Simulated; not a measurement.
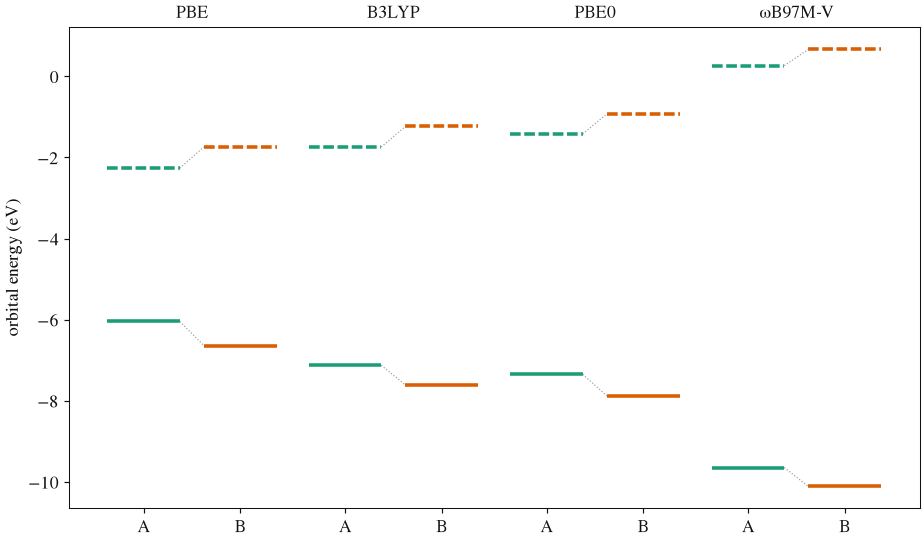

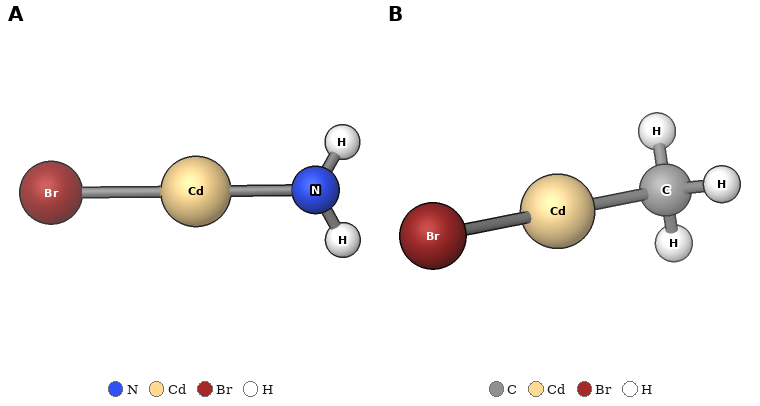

One change: A, CdNH₂Br (SMILES [NH2][Cd][Br]), becomes B, CH₃BrCd (SMILES [CH3][Cd][Br]). NH₂ on Cd is replaced by CH₃. HOMO (solid) and LUMO (dashed) computed in def2-TZVPP at PBE0-D4/def2-TZVP geometries, both minima by their frequencies, gas phase. Empty levels above zero depend strongly on the basis.

What does the change do to HOMO and LUMO?

Answer. PBE: the HOMO falls by 0.60 eV, the LUMO rises by 0.52 eV, and the separation goes from 3.78 to 4.90 eV. B3LYP: the HOMO falls by 0.49 eV, the LUMO rises by 0.51 eV, and the separation goes from 5.38 to 6.38 eV. PBE0: the HOMO falls by 0.53 eV, the LUMO rises by 0.50 eV, and the separation goes from 5.93 to 6.96 eV. ωB97M-V: the HOMO falls by 0.47 eV, the LUMO rises by 0.40 eV, and the separation goes from 9.91 to 10.78 eV.

Do the functionals agree on the effect?

Answer. They agree on the direction for both levels; the HOMO shift lies between −0.60 and −0.47 eV and the LUMO shift between 0.40 and 0.52 eV, while the separations themselves differ by up to 6.1 eV between functionals.

Known limits of this run: core potentials past krypton.
